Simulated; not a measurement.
**Single-point calculation of Sc₃Ga**

The run: single-point calculation of Sc₃Ga (Cmcm, 8 atoms in the cell). Method and program: DFT PBE, scalar-relativistic, plane waves, PAW, no spin polarisation.

The structure was made by swapping elements on the sites of another compound; it need not be a known phase. It belongs to a series of runs on one base structure; here: TmCd3 type (Cmcm, No. 63). Figures and captions count atoms from 1; the log counts them from 0 in places.

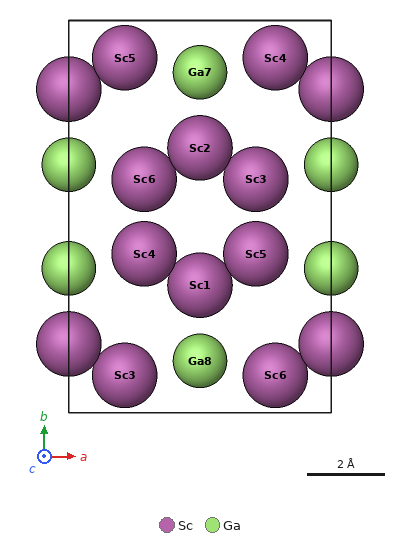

**Figure 1.** The structure (spheres-only view of the cell 2 times as large as that of the calculation, set on its symmetry axes, along the c axis; atoms are numbered from 1 in the order of the input).

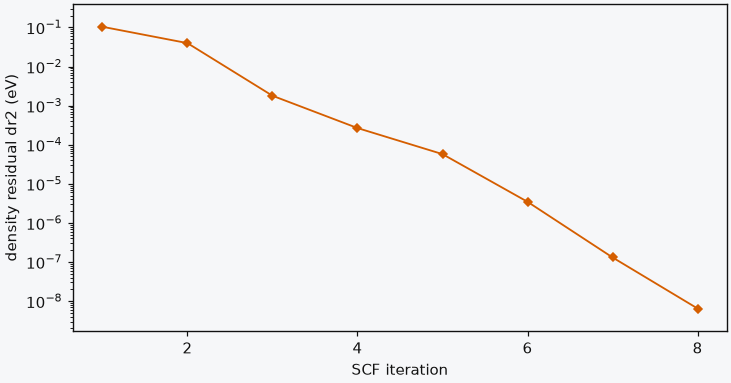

**Figure 2.** Convergence of the self-consistent field: density residual dr2 against the SCF iteration. The residual falls at every step.

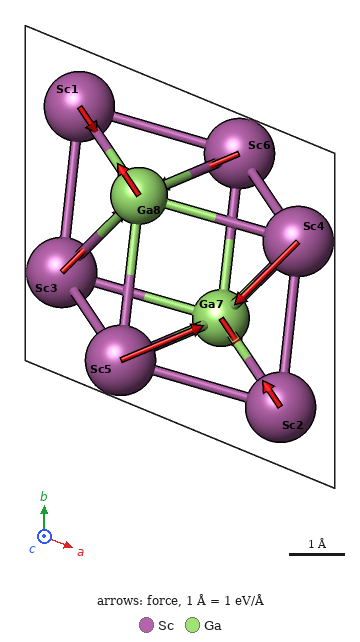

**Figure 3.** Forces on the atoms as red arrows (ball-and-stick view of the cell of the calculation, along the c axis; atoms are numbered from 1 in the order of the input). The largest act on Sc3, Sc4, Sc5, Sc6 (1.68 eV/Å); Ga7, Ga8 (0.75 eV/Å); Sc1, Sc2 (0.62 eV/Å). The geometry is not a stationary point of this energy.

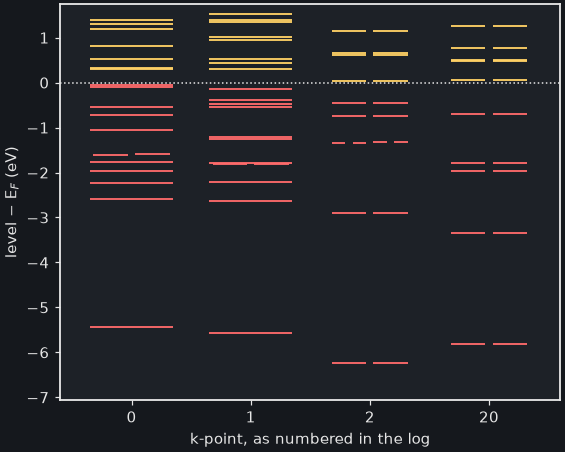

**Figure 4.** Kohn–Sham levels near the Fermi level (dotted) at the few k-points that the log prints; levels within 0.02 eV of each other stand side by side. The system is metallic on the full mesh.

The input that produced these results follows, with the program's output.

The input:
```yaml
crystal:
  lattice:
    - [3.4416239839, -5.1442660618, 0.0]
    - [3.4416239839, 5.1442660618, 0.0]
    - [0.0, 0.0, 4.6466526828]
  atoms:
    - { symbol: Sc, position: [0.1751, 0.8249, 0.25] }
    - { symbol: Sc, position: [0.8249, 0.1751, 0.75] }
    - { symbol: Sc, position: [0.1179, 0.3079, 0.25] }
    - { symbol: Sc, position: [0.8821, 0.6921, 0.75] }
    - { symbol: Sc, position: [0.3079, 0.1179, 0.75] }
    - { symbol: Sc, position: [0.6921, 0.8821, 0.25] }
    - { symbol: Ga, position: [0.6321, 0.3679, 0.25] }
    - { symbol: Ga, position: [0.3679, 0.6321, 0.75] }
basis:
  ecutwfc: 420
kpoints:
  mp_grid: { grid: [4, 4, 4] }
hamiltonian:
  xc: pbe
scf:
  occupations: { method: gaussian, width: 0.1 }
  lower_state_search: "off"
output:
  forces: true
  stress: true
  eigenvalues: true
```

Run as:
```bash
dft run input.yaml --threads 1 --pin off --max-ram 2560MiB --backend cpu --events-out ev --progress --plain --runs-dir out
```

Log:
```
Engine: dft, x86_64-unknown-linux-gnu
Pseudopotentials: kind: paw
Pseudopotential: Sc, paw, valence charge 11, recommended cutoff 420 eV (normal), Sc.paw
Pseudopotential: Ga, paw, valence charge 13, recommended cutoff 420 eV (normal), Ga.paw
Functional definition: PBE
  parameter kappa = 0.804
  parameter beta = 0.06672455060314922
  exchange = pbe_x(kappa = kappa, mu = beta*pi^2/3)
  correlation = pbe_c(beta = beta)
Crystal: 8 atoms, lattice volume = 164.535 Å³
Basis set: ecut = 420 eV, 3205 PW (Γ), exchange–correlation on 90×90×64 points (8 copies of the dense FFT grid, shifted against one another)
Bands: 56, of which v1, the nominal top of the filled ones, is band 46 counted from 1 (45 counted from 0)
Symmetry: 8 space group operations
Space group: Cmcm (ITA 63), of the structure as read, at distance tolerance 5.5e-5 Å
k-points: 21 of 64
Non-local potential: Sc, projectors of the file, l = 0: 3, l = 1: 2, l = 2: 3, l = 3: 1
Non-local potential: Ga, projectors of the file, l = 0: 2, l = 1: 2, l = 2: 3, l = 3: 1
PAW form: soft (Blöchl's): semilocal exchange-correlation on the pseudo side does not see the compensation charge
PAW one-centre angular grid: Sc, 590 points (default); XC on 64 Gauss nodes
PAW one-centre angular grid: Ga, 590 points (default); XC on 64 Gauss nodes
Initial density: superposition of atomic densities (neutral atoms: chi_scale 0, normalization atom), corrected by the library's trained network
Initial wavefunctions: pseudopotential atomic-orbital guess
Functional: x = pbe(κ = 0.804, μ = 0.2195149727645171), c = pbe(β = 0.06672455060314922)
SCF iter   1: F=—  HF=-20381.695946 eV  |F-HF|=—  |Δ(HF+E_count)|=         —  Δρ=5.31e-3  dr2=1.04e-1  ethr=1.77e-3  ⟨swp⟩=6.1  Hψ=4787  notcnv=0
preconditioner: auto → Kerker (q_TF=auto, 2.476 Å⁻¹)  [metal: Δε(μ)=0.020 eV  Ē_g=8.706 eV  σ=0.100 eV  W_gap=0.11  n_scr=44 (ndim 8)  ℏωp=19.2 eV  f_vac=0.000  D(μ)=10.73/eV (n_scr^D=114)]
SCF iter   2: F=—  HF=-20381.685431 eV  |F-HF|=—  |Δ(HF+E_count)|=   1.05e-2  Δρ=3.06e-3  dr2=3.97e-2  ethr=1.13e-4  ⟨swp⟩=1.1  Hψ=1369  notcnv=0  defer=1
SCF iter   3: F=—  HF=-20381.678882 eV  |F-HF|=—  |Δ(HF+E_count)|=   6.55e-3  Δρ=7.54e-4  dr2=1.79e-3  ethr=4.31e-5  ⟨swp⟩=2.0  Hψ=1351  notcnv=0  defer=1
SCF iter   4: F=—  HF=-20381.678477 eV  |F-HF|=—  |Δ(HF+E_count)|=   4.06e-4  Δρ=3.90e-4  dr2=2.67e-4  ethr=1.94e-6  ⟨swp⟩=2.0  Hψ=1616  notcnv=0  defer=1
SCF iter   5: F=—  HF=-20381.678314 eV  |F-HF|=—  |Δ(HF+E_count)|=   1.62e-4  Δρ=1.59e-4  dr2=5.75e-5  ethr=2.90e-7  ⟨swp⟩=2.0  Hψ=1559  notcnv=0  defer=1
SCF iter   6: F=—  HF=-20381.678176 eV  |F-HF|=—  |Δ(HF+E_count)|=   1.38e-4  Δρ=4.06e-5  dr2=3.47e-6  ethr=6.25e-8  ⟨swp⟩=2.0  Hψ=1380  notcnv=0  defer=1
SCF iter   7: F=—  HF=-20381.678176 eV  |F-HF|=—  |Δ(HF+E_count)|=   5.58e-7  Δρ=8.43e-6  dr2=1.31e-7  ethr=3.77e-9  ⟨swp⟩=2.1  Hψ=1386  notcnv=0  defer=1
SCF iter   8: F=-20381.678176 eV  HF=-20381.678176 eV  |F-HF|=2.63e-9  |Δ(HF+E_count)|=   2.83e-9  Δρ=1.66e-6  dr2=6.47e-9  ethr=1.09e-10  ⟨swp⟩=9.1  Hψ=3816  notcnv=0
SCF 1 converged in 8 iterations: F = -20381.678176 eV  dr2 = 6.47e-9
  greatest PAW one-centre occupation: 0.998 electrons in one spin orbital (limit 2), on the Sc atom at site 1 (counted from 0), in its partial waves of l = 0
SCF converged after 8 iterations
Free energy (F): -20381.678176 eV
Harris-Foulkes:  -20381.678176 eV  (|F-HF|=2.63e-9)
Internal energy: -20381.621678 eV  (E = F + TS)
E sigma→0 (E₀):  -20381.649927 eV
Entropy (-TS):   -0.056497 eV (-7.062 meV/atom)
Fermi energy:    10.821233 eV
--- Per-component energies (eV) ---
  E_band       = -937.628098
  E_kinetic    = 1807.740403
  E_local      = -8368.225026  (includes V_loc(G=0)·N_el)
  E_nonlocal   = 1352.076160
  E_hartree    = 3343.164942
  E_xc         = -767.846013
  E_vxc        = -895.943123  (∫ρ·V_xc dr)
  E_paw        = -9711.325691  (= ΣΔE_a)
  E_vpaw       = -1519.605581  (= ΣTr[D̂ρ^β])
  E_aug_tail   = -0.000162  (compensation charges beyond the density's cutoff)
  E_ewald      = -8037.206291
  E_smearing   = -0.056497  (= −TS)
  E_closure    = -0.000000  (closes the sum)
  Σ components = -20381.678176   (vs F -20381.678176, Δ=0.00e0)
--- Forces (eV/Å), atoms counted from 1 ---
  atom   1  Sc     0.00000000    -0.62176826     0.00000000
  atom   2  Sc     0.00000000     0.62176826     0.00000000
  atom   3  Sc     1.65066860     0.32257834     0.00000000
  atom   4  Sc    -1.65066860    -0.32257834     0.00000000
  atom   5  Sc     1.65066860    -0.32257834     0.00000000
  atom   6  Sc    -1.65066860     0.32257834     0.00000000
  atom   7  Ga     0.00000000    -0.74559539     0.00000000
  atom   8  Ga     0.00000000     0.74559539     0.00000000
  max |Σ_I F_I| component: 1.11e-16 eV/Å
--- Stress (GPa, compression-positive) ---
        0.000449       0.000000       0.000000
        0.000000       2.347781       0.000000
        0.000000       0.000000       8.684362
  P = ⅓ Tr σ = 3.6775 GPa (36.775 kbar)
--- Band table (eV; the first three rows and the last of 21) ---
  k-point 0: bands = ["-38.5258", "-38.4460", "-38.4416", "-38.3960", "-38.3338", "-38.3043", "-17.5038", "-17.4239", "-17.3168", "-17.2443", "-17.2416", "-17.2278", "-17.2241", "-17.1905", "-17.1488", "-17.1192", "-17.0183", "-16.9387", "-16.8756", "-16.8715", "-16.8429", "-16.8388", "-16.8308", "-16.7788", "-3.3908", "-3.3891", "-3.3710", "-3.3690", "-3.3619", "-3.3619", "-3.3564", "-3.3518", "-3.3455", "-3.3374", "3.2239", "5.3927", "8.2285", "8.5941", "8.8622", "9.0642", "9.2107", "9.2300", "9.7605", "10.0987", "10.2805", "10.7169", "10.7602", "11.1264", "11.1548", "11.3389", "11.6332", "12.0091", "12.1200", "12.2069", "12.7156", "13.1924"]
  k-point 1: bands = ["-38.5054", "-38.4422", "-38.4348", "-38.4026", "-38.3452", "-38.3176", "-17.4686", "-17.4263", "-17.3922", "-17.3848", "-17.2974", "-17.2612", "-17.1873", "-17.0824", "-17.0755", "-17.0466", "-16.9857", "-16.9415", "-16.8787", "-16.8687", "-16.8608", "-16.8405", "-16.8369", "-16.8054", "-3.3905", "-3.3804", "-3.3723", "-3.3719", "-3.3680", "-3.3573", "-3.3571", "-3.3556", "-3.3418", "-3.3363", "3.6301", "5.2462", "8.1883", "8.6055", "9.0041", "9.0093", "9.0328", "9.5607", "9.6172", "10.2901", "10.3450", "10.4390", "10.6703", "11.1275", "11.2607", "11.3427", "11.7720", "11.8394", "12.1732", "12.2041", "12.3405", "13.2344"]
  k-point 2: bands = ["-38.4616", "-38.4616", "-38.4186", "-38.4186", "-38.3439", "-38.3439", "-17.4369", "-17.4369", "-17.4053", "-17.4053", "-17.3655", "-17.3655", "-17.0816", "-17.0816", "-16.9975", "-16.9975", "-16.9692", "-16.9692", "-16.8667", "-16.8667", "-16.8510", "-16.8510", "-16.8486", "-16.8486", "-3.3817", "-3.3817", "-3.3722", "-3.3722", "-3.3677", "-3.3677", "-3.3551", "-3.3551", "-3.3370", "-3.3370", "4.5779", "4.5779", "7.9145", "7.9145", "9.4884", "9.4884", "9.4894", "9.4894", "10.0809", "10.0809", "10.3667", "10.3667", "10.8628", "10.8628", "11.4301", "11.4301", "11.4706", "11.4706", "11.9649", "11.9649", "12.7946", "12.7946"]
  k-point 20: bands = ["-38.4558", "-38.4558", "-38.4186", "-38.4186", "-38.3498", "-38.3498", "-17.4282", "-17.4282", "-17.3365", "-17.3365", "-17.2981", "-17.2981", "-17.0953", "-17.0953", "-17.0942", "-17.0942", "-16.9571", "-16.9571", "-16.9244", "-16.9244", "-16.8594", "-16.8594", "-16.8377", "-16.8377", "-3.3787", "-3.3787", "-3.3658", "-3.3658", "-3.3650", "-3.3650", "-3.3574", "-3.3574", "-3.3385", "-3.3385", "5.0135", "5.0135", "7.4783", "7.4783", "8.8532", "8.8532", "9.0441", "9.0441", "10.1287", "10.1287", "10.8892", "10.8892", "11.3057", "11.3057", "11.3327", "11.3327", "11.5927", "11.5927", "12.0918", "12.0918", "12.6175", "12.6175"]
```

Summary:

| quantity | value |
| --- | --- |
| outcome | converged |
| space group (tolerance 0.01 Å) | Cmcm (63) |
| electrons treated | 92 |
| free energy | −20381.6782 eV |
| Fermi energy | 10.821 eV |
| gap on the k-point mesh | none (metallic) |
| pressure | 3.68 GPa |
| largest force (length of the vector) | 1.682 eV/Å |
| hardware | 1 thread of Intel Xeon (Granite Rapids), 16 GiB of memory available, shared host |
| wall time | 5.9 s |
| peak memory | 0.62 GiB |
